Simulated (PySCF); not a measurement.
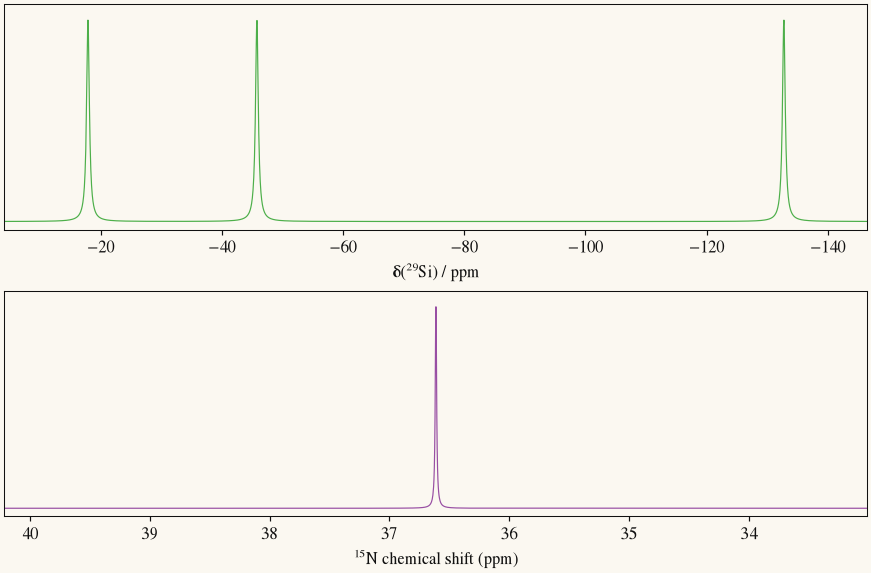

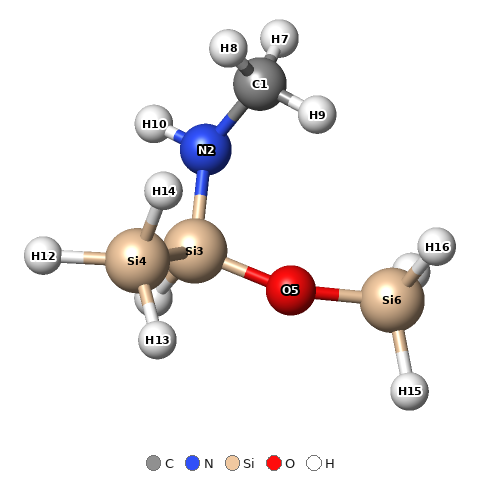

Spectrum and numbered structure of CH₁₁NOSi₃, SMILES CN[Si@H]([SiH3])O[SiH3]. GIAO shifts, PBE0/pcSseg-1 with PySCF, at a GFN2-xTB geometry (no frequency check), against TMS for ²⁹Si and NH₃ for ¹⁵N computed at the same level (¹⁵N: a single molecule, while the usual scales start at liquid NH₃ or nitromethane; multiply bonded nitrogen can come out tens of ppm too deshielded). Gas phase, fully decoupled, line heights follow the number of nuclei, widths are arbitrary (no quadrupolar broadening); values of one conformer, averaged over methyl-type rotors and exact or near symmetry; other conformers aren't averaged in.

Which atoms give which ²⁹Si line?

```csv
δ (ppm),nuclei,atoms
−17.9,1,Si3
−45.8,1,Si6
−132.8,1,Si4
```

Where does the ¹⁵N line lie?

At 36.6 ppm (N2).

Caveats: the tight-binding geometry is rougher than a DFT one and adds to the error.

Timing: the PBE0/pcSseg-1 NMR shielding run behind this (17 atoms in its input) needed 20 s on one thread of Arm Neoverse V2, with a peak memory of 0.82 GiB. The host was shared with other jobs.
